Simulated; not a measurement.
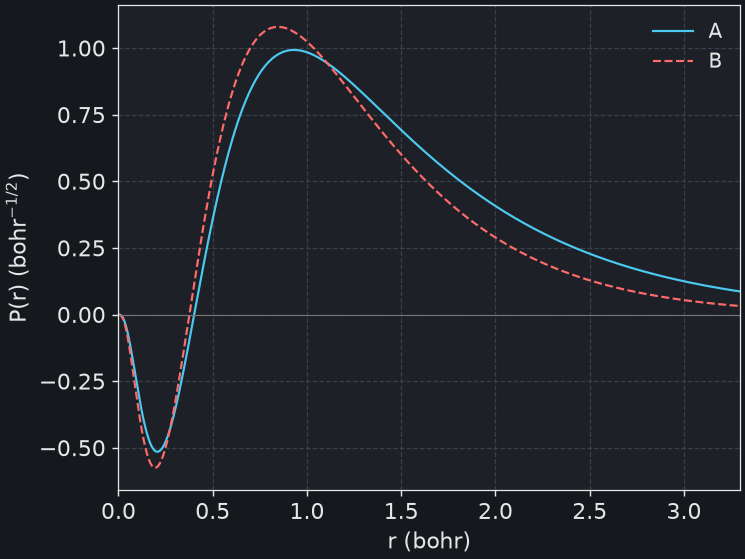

Two nuclei with the same 48 electrons, [Kr] 4d10 5s2, were computed: In⁺; Sb³⁺. The calculation used the in-house radial solver at this level: scalar-relativistic Kohn-Sham, PBE, spin-unpolarised, spherical densities, finite nucleus.

The plot shows P(r) = r R(r) of the 4d orbital in both runs (large components where relativistic).

### Assign A and B.

A is In⁺ (⟨r⟩ = 1.18 bohr, eigenvalue −26.1 eV); B is Sb³⁺ (⟨r⟩ = 1.02 bohr, eigenvalue −62.8 eV). The larger nuclear charge pulls the orbital in.

Of two timed runs behind this, the shorter took 3.6 s of wall time and the longer 4.8 s, on one thread (processor not recorded).
